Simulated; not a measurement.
CH₃BBrGeN

The calculation's input:

```
crystal:
  periodic: [false, false, false]
  atoms:
    - { symbol: Br, position_ang: [-2.9932, -0.4104, 0.6798] }
    - { symbol: B, position_ang: [-1.1026, 0.0437, 0.4402] }
    - { symbol: "N", position_ang: [-0.1253, 0.9884, 1.1202] }
    - { symbol: C, position_ang: [1.0923, 0.7481, 0.4597] }
    - { symbol: Ge, position_ang: [0.2613, -0.5549, -0.7193] }
    - { symbol: H, position_ang: [2.0286, 1.1398, 0.536] }
    - { symbol: H, position_ang: [0.1505, -0.0376, -2.1557] }
    - { symbol: H, position_ang: [0.7806, -1.9742, -0.4165] }
basis:
  gaussian: { orbitals: def2-SVP }
hamiltonian:
  xc: pbe
  dispersion: d4
relax:
  f_tol: 0.02
  max_steps: 50
output:
  orbitals: {}
```

Run with:

```sh
dft run input.yaml --threads 2 --pin off --max-ram 3072MiB --backend cpu --events-out ev --progress --plain --runs-dir out
```

The fields are those of the relaxed geometry.

All numbers below come from RKS PBE-D4/def2-SVP.

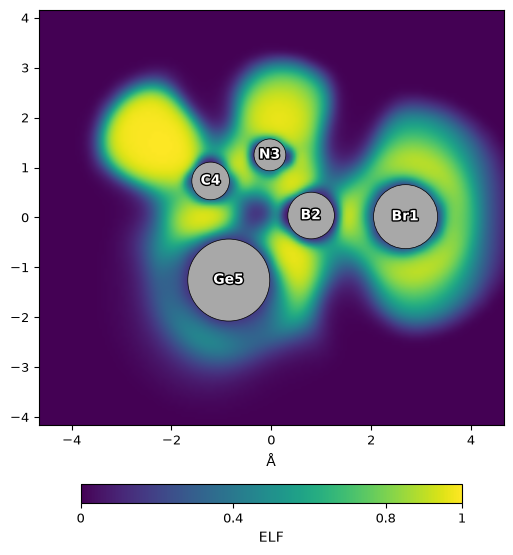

Figure 1. Electron localisation function on the plane of atoms N3, B2 and Ge5. Grey discs cover the atomic cores.

What does the map show?

- Atoms in the plane: Br, B, N, C and Ge.
- C–N (1.31 Å): the ELF peaks at about 0.90 between the atoms: a covalent bond.
- B–N (1.47 Å): the ELF peaks at about 0.95 between the atoms (a shared but strongly polarised pair).
- B–Br (1.90 Å): the ELF peaks at about 0.90 between the atoms: a shared but strongly polarised pair.
- C–Ge (2.03 Å): the ELF peaks at about 0.90 in the valence shell of C, 0.7 Å from its nucleus, and is about 0.65 at the midpoint.
- Ge–B (2.10 Å): the ELF peaks at about 0.90 between the atoms (a shared electron pair).
- The ELF also peaks beside Br1 and N3, away from the bonds: lone-pair regions.

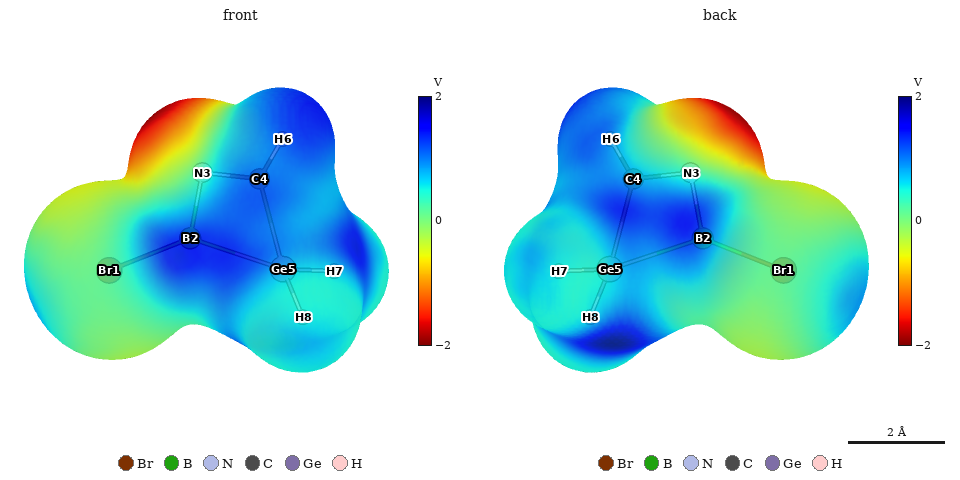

Figure 2. The electrostatic potential painted on the density surface at 0.004 e/bohr³, seen from the front and from behind; the colour scale runs from red (negative) to blue (positive).

Which sites attract a positive test charge, and which a negative one?

A positive charge is drawn to the negative regions and a negative charge to the positive ones. The most negative region (about −1.9 V) lies over N3, the most positive (about +1.9 V) over Ge5. Br1 shows a σ-hole: about +0.9 V at the tip opposite its bond, against about −0.2 V on its flanks. N3 is a likely acceptor of a hydrogen bond.

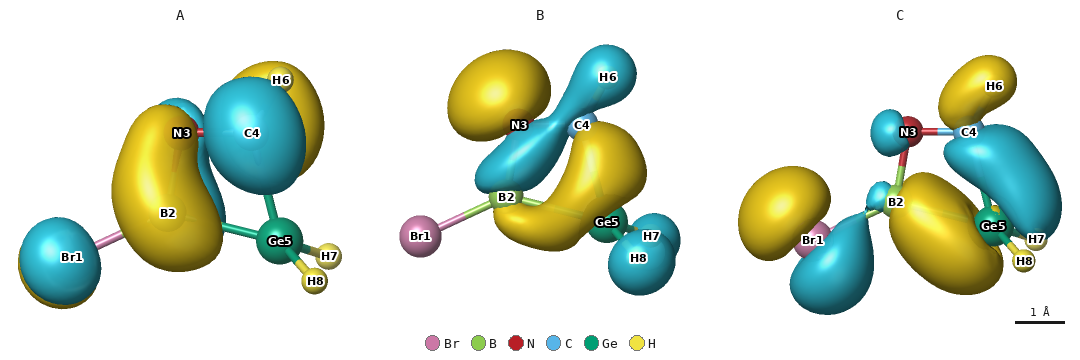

Figure 3. Three frontier orbitals at ±0.1 Å⁻³ᐟ² (yellow and cyan are the two phases), in no order.

Which picture is the HOMO−1, the HOMO and the LUMO?

C is the HOMO−1 (−6.50 eV). By Hirshfeld shares it lies mainly on Br1 (about 35 %), Ge5 (about 30 %), B2 (about 15 %) and C4 (about 15 %). B is the HOMO (−5.78 eV). Its weight (Hirshfeld) is mainly on N3 (about 55 %), Ge5 (about 15 %), C4 (about 10 %) and B2 (about 10 %). A is the LUMO (−3.30 eV). By Hirshfeld shares it lies mainly on C4 (about 35 %), B2 (about 25 %), N3 (about 15 %), Br1 (about 10 %) and Ge5 (about 5 %).

What is the HOMO–LUMO gap?

2.48 eV between the orbital energies.

The PBE-D4/def2-SVP relaxation behind this (8 atoms in its input) needed 32 s of wall time on 2 threads of Arm Neoverse V1, with a peak memory of 0.15 GiB. The host was shared, and the program was a development build.
